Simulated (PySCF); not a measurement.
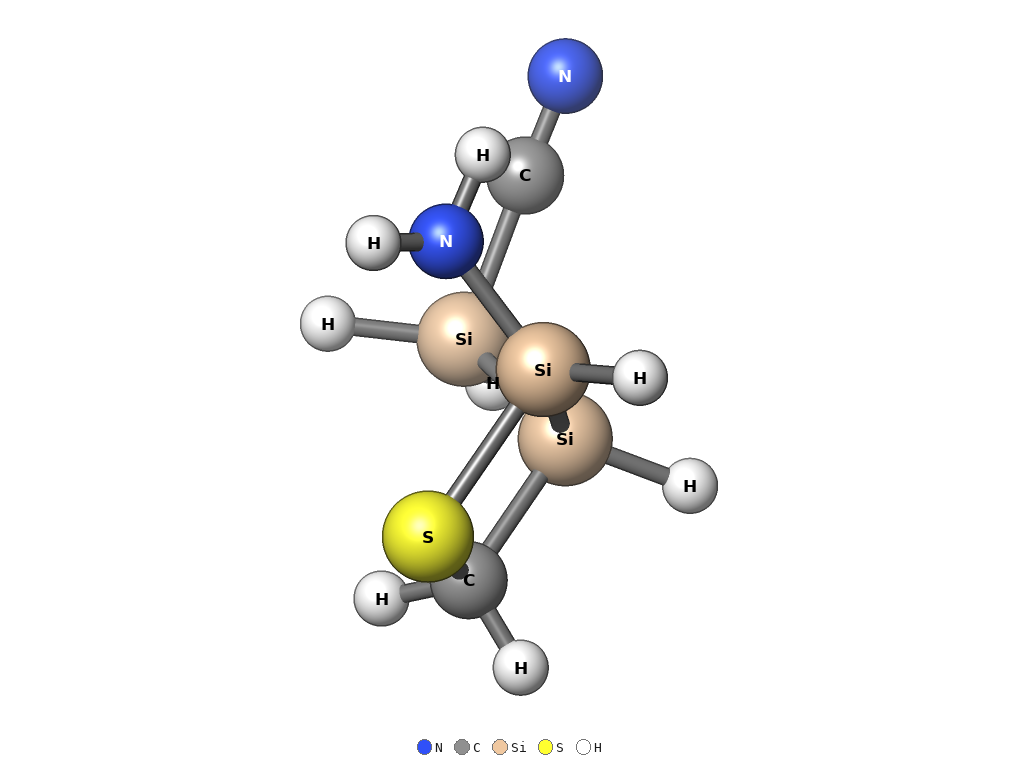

The computed structure is the end point of a GFN2-xTB optimisation. No frequency run is at hand to confirm it as a minimum. Properties computed with PBE0/pcSseg-1, gas phase (PySCF 2.14.0).

Estimate the dipole moment.

1.78 D.

What is the HOMO–LUMO gap?

5.45 eV.

What is the HOMO energy (Kohn–Sham orbital)?

−6.98 eV.

The geometry is semi-empirical. Around Si such bond lengths and angles can be off by a tenth of an ångström or more and by several degrees, and values that hang on the shape move with them.

Time and hardware: the PBE0/pcSseg-1 NMR shielding run behind this (16 atoms in its input) took 98 s of wall time on one thread of Intel Xeon at 2.5 GHz, with a peak memory of 0.93 GiB. The host was shared with other jobs.
